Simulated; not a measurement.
# Where the states of 1T-MgCl₂, 2 layers lie

1T-MgCl₂, 2 layers. The cell has 96 atoms, relaxed with the functional used here. Computed with PBEsol (a plane-wave cutoff of 420 eV and the Γ point alone). The curves show what each element contributes.

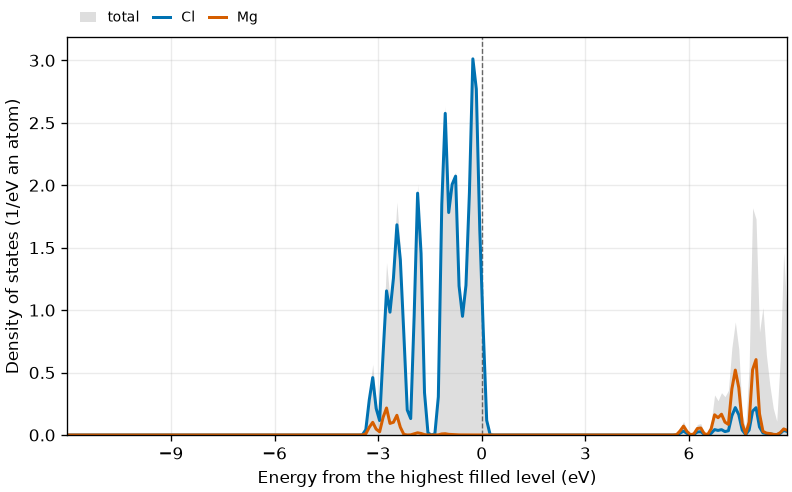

The gap between the highest filled and the lowest empty level is 5.8 eV. Only the Γ point was run; other k-points may narrow this a little. The uppermost 1.5 eV of filled states are almost all Cl p. In the first eV above the gap, Mg s has the largest share (about 55 %). Above the gap the curves fall short of the total, since atomic orbitals describe the empty states only in part. PBEsol as a rule gives too small a gap. Another cell of the same composition would give somewhat different levels, above all at the edges of the gap, where single levels can stand apart from the rest.

The run (SCF and DOS, PBEsol, MgCl2, 96 atoms, k-mesh 1×1×1, cutoff 420 eV) took 75 s on 4 threads of Arm Neoverse V2, shared host.
